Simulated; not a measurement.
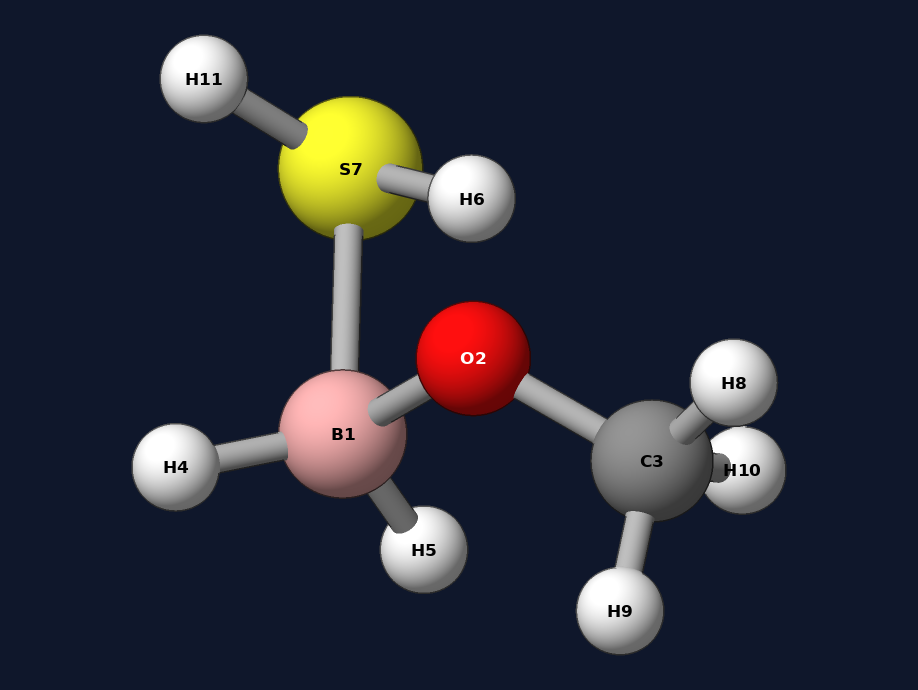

The questions are on Mulliken charges. The geometry was computed by a saddle-point search with PBE0-D4/def2-TZVP. Method: RKS PBE0-D4/def2-TZVP.

List the Mulliken charges.

| atom | value (e) |
| --- | --- |
| B1 | −0.08 |
| O2 | −0.28 |
| C3 | −0.20 |
| H4 | −0.01 |
| H5 | −0.03 |
| H6 | 0.28 |
| S7 | −0.24 |
| H8 | 0.13 |
| H9 | 0.13 |
| H10 | 0.12 |
| H11 | 0.18 |

Mulliken values depend strongly on the basis set and can even reverse the polarity of a bond.

Cost: the PBE0-D4/def2-TZVP vibrational analysis behind this (11 atoms in its input) took 1.9 min of wall time on 4 threads of Arm Neoverse V1. The host was shared with other jobs. The program was a development build.
